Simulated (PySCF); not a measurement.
## Electronic structure of C₃H₇NOSi in real space

```xyz
13

O    -2.4877    0.8286    0.2081
Si   -1.0328    0.6154   -0.4895
C     0.5290    1.2273    0.3544
C     1.4027    0.2363    0.4695
C     0.9630   -1.1022   -0.0355
N    -0.4403   -0.9965   -0.3617
H    -2.6512    0.5298    1.0993
H    -1.3089    1.1674   -1.8113
H     0.7547    2.2294    0.6787
H     2.3937    0.3168    0.8936
H     1.1226   -1.8757    0.7290
H     1.5688   -1.3801   -0.9117
H    -0.8180   -1.7961   -0.8407
```

Geometry: GFN2-xTB.

Computed with PBE0/pcSseg-1, SCF density, gas phase, non-relativistic in PySCF 2.14.0.

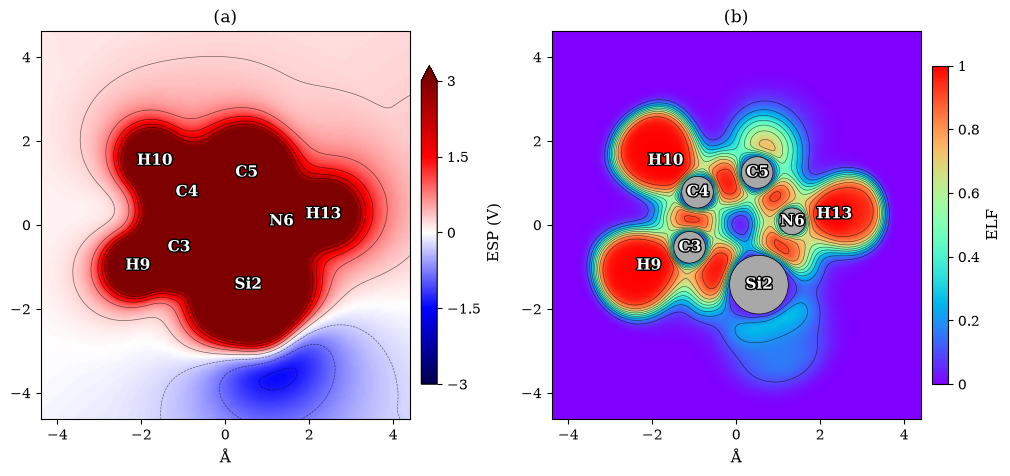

Figure 1. (a) molecular electrostatic potential; (b) ELF on the plane of atoms C3, C4 and C5. Grey discs cover the atomic cores in the ELF map.

What do the fields say about this system?

Answer.
- The section cuts through Si, C, N and H sites.
- C–C (1.33 Å): the ELF peaks at about 0.90 between the atoms; a multiple bond.
- C–N (1.44 Å): the ELF peaks at about 0.95 between the atoms (a shared electron pair).
- Si–N (1.72 Å): the ELF peaks at about 0.90 between the atoms (a shared but strongly polarised pair).
- C–Si (1.88 Å): the ELF peaks at about 0.95 between the atoms; a covalent bond.
- C–C (1.50 Å): the ELF peaks at about 0.95 between the atoms (a covalent bond).
- In this plane, outside the dense part of the molecule, the potential is most negative (−1.4 V) near O1, which lies off the plane.

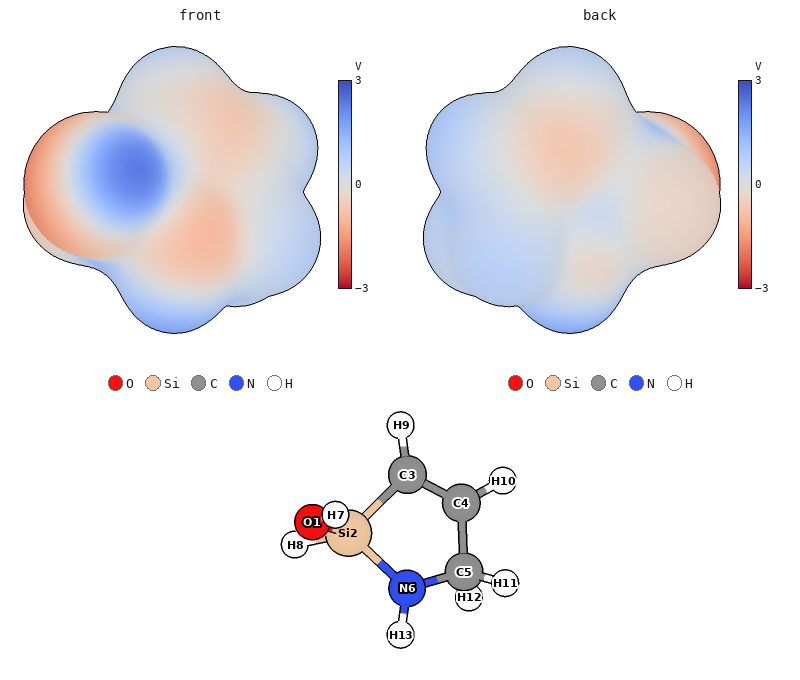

Figure 2. The molecular electrostatic potential painted on the density surface at 0.002 e/bohr³, seen from the front and from behind; red is negative and blue positive. The bare structure is drawn below in the same view.

Describe the electrostatic potential map.

Answer. The most negative region (about −1.6 V, or −37 kcal/mol for a unit charge) lies over O1, the most positive (about +2.2 V, or +51 kcal/mol for a unit charge) over H7. O1 is a likely acceptor of a hydrogen bond.

The PBE0/pcSseg-1 NMR shielding run behind this (13 atoms in its input) took 21 s of wall time on one thread of Arm Neoverse V1, with a peak memory of 0.7 GiB. The host was shared, so the time is rough.
